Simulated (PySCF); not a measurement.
# NMR shielding calculation of C$_{6}$H$_{10}$FN$_{3}$

System: C$_{6}$H$_{10}$FN$_{3}$, SMILES CC(C)(C)n1cc(F)nn1.
Method: GIAO PBE0/pcSseg-1 NMR shielding, non-relativistic, gas phase (PySCF 2.14.0).

The geometry comes from this level: GFN2-xTB. It belongs to a series of runs on one base structure; here: H replaced by F. Figures and captions count atoms from 1; the log counts them from 0 in places.

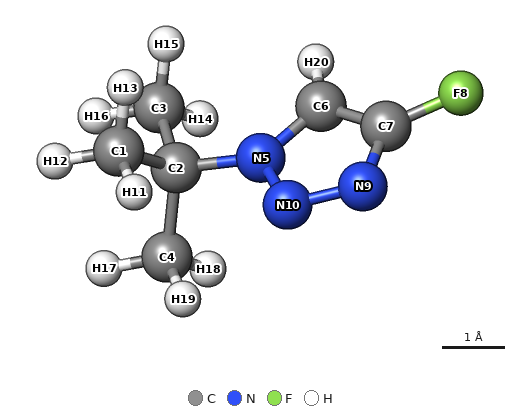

Fig. 1: The input geometry (ball-and-stick view, seen at a tilt; atoms are numbered from 1 in the order of the input). Bond lengths as drawn: C–C 1.38 to 1.53 Å, C–F 1.33 Å, C–H 1.07 to 1.09 Å, C–N 1.34 to 1.46 Å and N–N 1.28 to 1.32 Å.

**Summary**

- outcome: converged
- total energy: −498.105284 hartree
- HOMO: −7.33 eV
- LUMO: −0.18 eV
- dipole moment: 5.44 D
- isotropic shielding, C: 15.8 to 157.9 ppm
- isotropic shielding, N: −116.8 to −18.4 ppm
- isotropic shielding, F: 326.5 ppm
- isotropic shielding, H: 24.7 to 30.4 ppm
- hardware: 1 CPU thread, shared host
- wall time: 2.4 min
- peak memory: 1.1 GiB

**Input file**
```
{"job": {"kind": "nmr", "xc": "PBE0", "basis": "pcSseg-1"}, "charge": 0, "multiplicity": 1}
C     -1.256330    -1.237218     0.626396
C     -0.648614     0.024793     0.009983
C     -0.884098     1.232176     0.912016
C     -1.229519     0.271336    -1.384065
N      0.780101    -0.215415    -0.151154
C      1.841512     0.445853     0.356784
C      2.915969    -0.255500    -0.154047
F      4.205723    -0.012762     0.044261
N      2.471949    -1.261653    -0.913161
N      1.190671    -1.225438    -0.902165
H     -1.031255    -2.095017    -0.001437
H     -2.333724    -1.129823     0.712034
H     -0.843847    -1.413143     1.617544
H     -0.447876     2.131912     0.483918
H     -0.465978     1.068109     1.902566
H     -1.953663     1.392677     1.018649
H     -2.306443     0.398297    -1.323860
H     -0.796695     1.166923    -1.824412
H     -1.005676    -0.574574    -2.027845
H      1.792644     1.299146     0.994958
```

The first line tells a small driver script what to run in PySCF; the rest is the geometry in Å.

Launch command:
```bash
OMP_NUM_THREADS=1 python <driver script> task.json out
```

**Log**
```
coarse grid: 16992 points
cycle   1  E = -497.9529642717  dE =  1.768e+00  |g| = 6.514e-01  |ddm| = 4.090e+00
cycle   2  E = -497.8877194328  dE =  6.524e-02  |g| = 9.004e-01  |ddm| = 1.180e+00
cycle   3  E = -498.0352527391  dE = -1.475e-01  |g| = 1.661e-01  |ddm| = 7.481e-01
cycle   4  E = -498.0399725525  dE = -4.720e-03  |g| = 7.267e-02  |ddm| = 1.830e-01
cycle   5  E = -498.0411399576  dE = -1.167e-03  |g| = 1.721e-02  |ddm| = 7.733e-02
cycle   6  E = -498.0411922913  dE = -5.233e-05  |g| = 4.550e-03  |ddm| = 1.424e-02
cycle   7  E = -498.0411961860  dE = -3.895e-06  |g| = 8.860e-04  |ddm| = 3.768e-03
final grid: 165552 points
cycle   8  E = -498.1052599427  dE = -7.662e-05  |g| = 9.970e-03  |ddm| = 5.422e-02
cycle   9  E = -498.1052472954  dE =  1.265e-05  |g| = 1.273e-02  |ddm| = 1.964e-02
cycle  10  E = -498.1052831239  dE = -3.583e-05  |g| = 2.084e-03  |ddm| = 1.180e-02
cycle  11  E = -498.1052839993  dE = -8.754e-07  |g| = 5.657e-04  |ddm| = 2.089e-03
cycle  12  E = -498.1052840580  dE = -5.872e-08  |g| = 2.175e-04  |ddm| = 5.526e-04
cycle  13  E = -498.1052840659  dE = -7.821e-09  |g| = 4.561e-05  |ddm| = 1.755e-04
cycle  14  E = -498.1052840663  dE = -3.938e-10  |g| = 1.775e-05  |ddm| = 5.585e-05
```

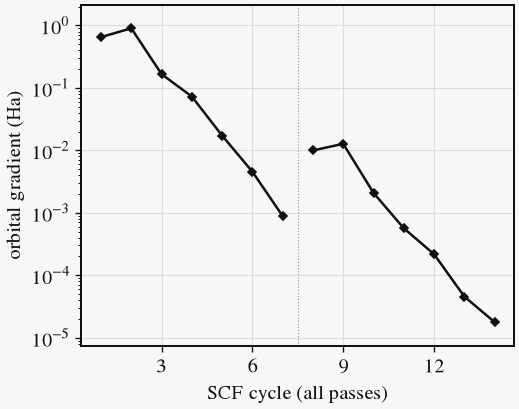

Fig. 2: Convergence of the self-consistent field: orbital gradient against the SCF cycle. The dotted line marks the change from a coarse to the final integration grid. The first 7 cycles use a coarse grid, the final grid takes over at cycle 8, and the field converges after 14 cycles in all.

```
converged SCF energy = -498.1052840663

GIAO shielding tensors (ppm)
atom      isotropic    diamagn.    paramagn.     s11        s22        s33       span
  0 C      153.664     247.373     -93.709    136.038    140.780    184.175     48.137
  1 C      129.362     241.936    -112.573    113.217    119.372    155.498     42.281
  2 C      157.933     249.782     -91.849    144.497    144.571    184.731     40.234
  3 C      153.675     247.369     -93.694    136.044    140.749    184.233     48.189
  4 N      -18.377     332.647    -351.025   -164.423      1.594    107.697    272.120
  5 C       78.613     252.951    -174.338     15.786     65.188    154.863    139.077
  6 C       15.827     262.259    -246.432    -35.569     30.012     53.038     88.607
  7 F      326.473     469.134    -142.661    251.790    328.852    398.776    146.986
  8 N      -93.557     332.052    -425.610   -330.004   -122.713    172.045    502.049
  9 N     -116.811     319.662    -436.473   -381.536   -111.064    142.166    523.702
 10 H       29.025      30.805      -1.779     24.225     27.999     34.852     10.626
 11 H       30.441      30.888      -0.447     26.849     27.817     36.658      9.809
 12 H       30.401      31.034      -0.633     26.707     28.291     36.206      9.498
 13 H       30.084      32.050      -1.966     26.592     27.678     35.982      9.390
 14 H       30.087      32.052      -1.964     26.596     27.678     35.988      9.392
 15 H       30.157      30.924      -0.768     25.984     28.407     36.079     10.095
 16 H       30.443      30.890      -0.447     26.850     27.813     36.666      9.815
 17 H       30.405      31.037      -0.632     26.712     28.293     36.209      9.497
 18 H       29.040      30.815      -1.776     24.247     28.007     34.865     10.618
 19 H       24.675      32.394      -7.720     21.196     23.199     29.629      8.433
```

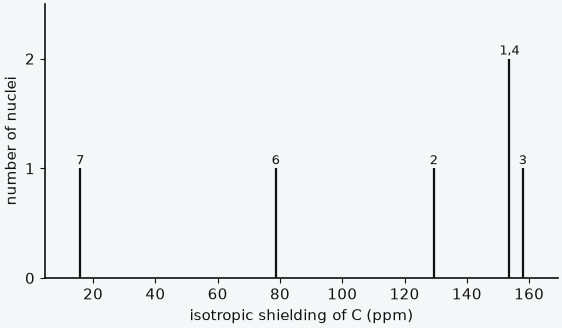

Fig. 3: Isotropic shieldings of the carbon nuclei in this fixed geometry, labelled by atom number; shielding grows to the right, so chemical shift grows to the left. The least shielded is C7 (15.8 ppm), the most shielded C3 (157.9 ppm).

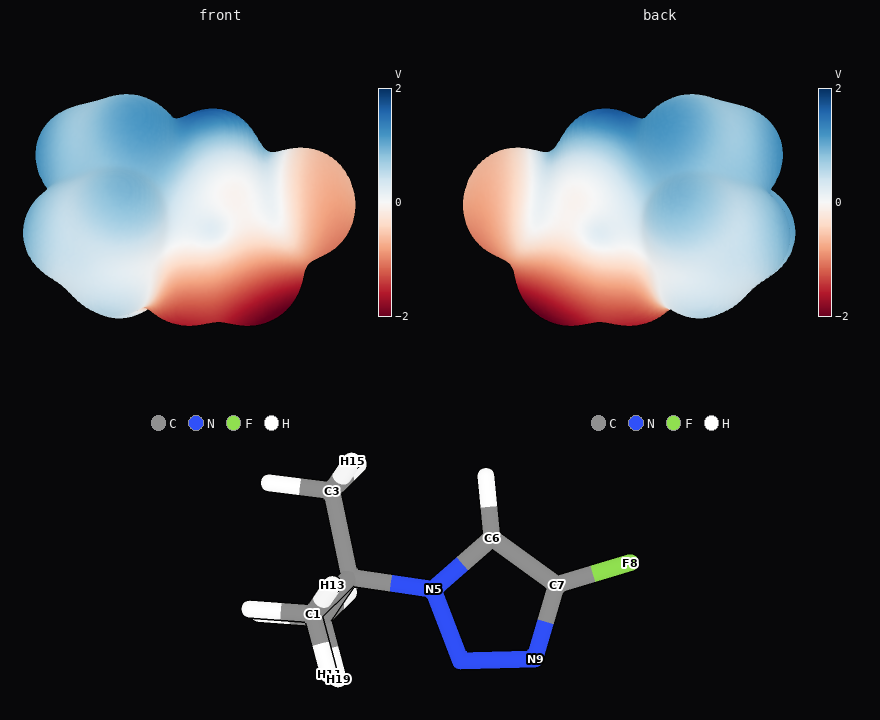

Fig. 4: The molecular electrostatic potential painted on the density surface at 0.002 e/bohr³, seen face on and from behind; the colour scale runs from red (negative) to blue (positive). The bare structure is drawn below in the same view. Its dipole moment is 5.44 D.

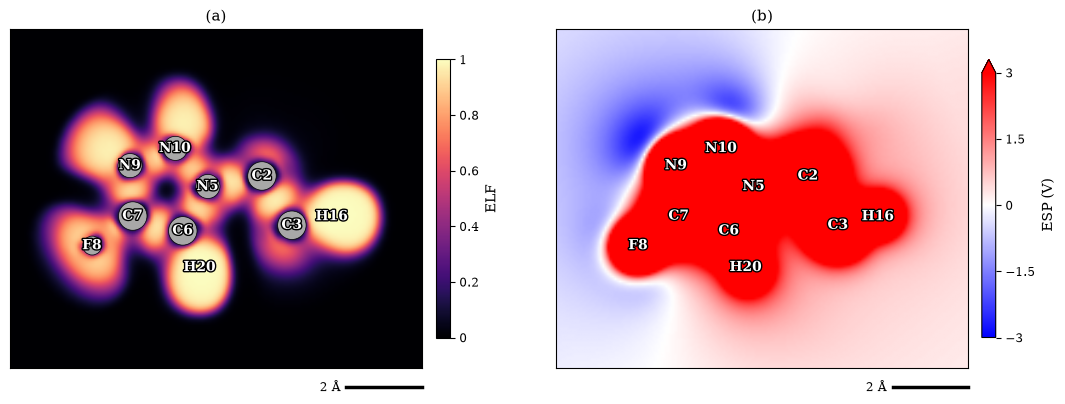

Fig. 5: (a) ELF; (b) electrostatic potential on the plane of atoms C2, N5 and N10. Grey discs, where drawn, cover atomic cores. The plane passes through C, N, F and H nuclei. N–N (1.28 Å): the ELF peaks at about 0.90 between the atoms, which marks a covalent bond. C–C (1.38 Å): the ELF peaks at about 0.95 between the atoms, which marks localised, shared-pair bonding. C–H (1.07 Å): the ELF climbs to about 1 towards the hydrogen, as it does in any bond to H (a covalent bond by its length).
